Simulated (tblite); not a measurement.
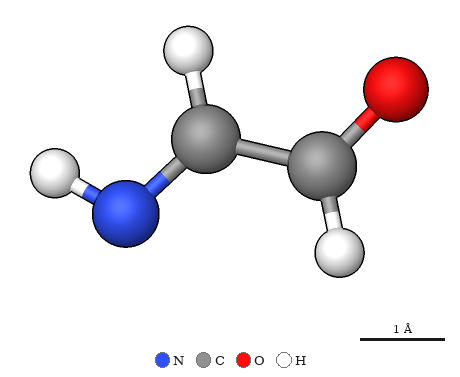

Starting structure of C₂H₃NO (charge −1, multiplicity 2). Style: ball-and-stick. Shown at a tilt.

All numbers below come from GFN2-xTB geometry optimisation, gas phase in tblite.

```xyz
7

N     1.2917   -0.6438   -0.2682
C     0.3336    0.2000    0.0139
C    -1.0822   -0.1673    0.0419
O    -1.9624    0.7019    0.3210
H     2.1685   -0.1386   -0.1954
H     0.5769    1.2416    0.2767
H    -1.3228   -1.1889   -0.2169
```

### Where does the relaxation end?

The largest move after the best rigid fit is that of H5, 0.084 Å. Largest moves by element: H 0.084 Å, C 0.067 Å, O 0.061 Å, N 0.029 Å. Among the contacts that change: C2–C3 1.463 → 1.397 Å, C3–H7 1.081 → 1.113 Å, N1–C2 1.307 → 1.326 Å, N1–H5 1.015 → 1.025 Å. Among the angles between lasting bonds that change: C2–C3–O4 120.3° → 126.3°, O4–C3–H7 123.1° → 118.9°, C2–N1–H5 107.2° → 110.9°. After 18 geometry steps the energy has fallen by 0.148 eV.

Final geometry:

```xyz
7

N     1.2635   -0.6512   -0.2656
C     0.3134    0.2253    0.0316
C    -1.0419   -0.1142    0.0431
O    -2.0062    0.6598    0.3150
H     2.1900   -0.2151   -0.2213
H     0.5440    1.2744    0.2862
H    -1.2595   -1.1741   -0.2161
```

The end point in the same view:

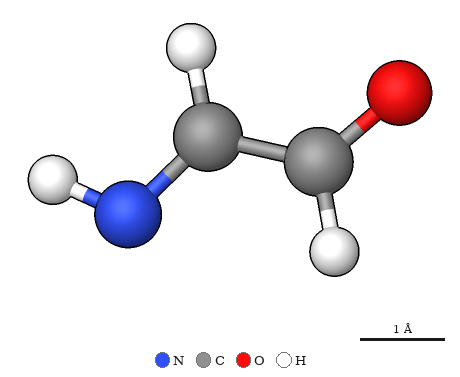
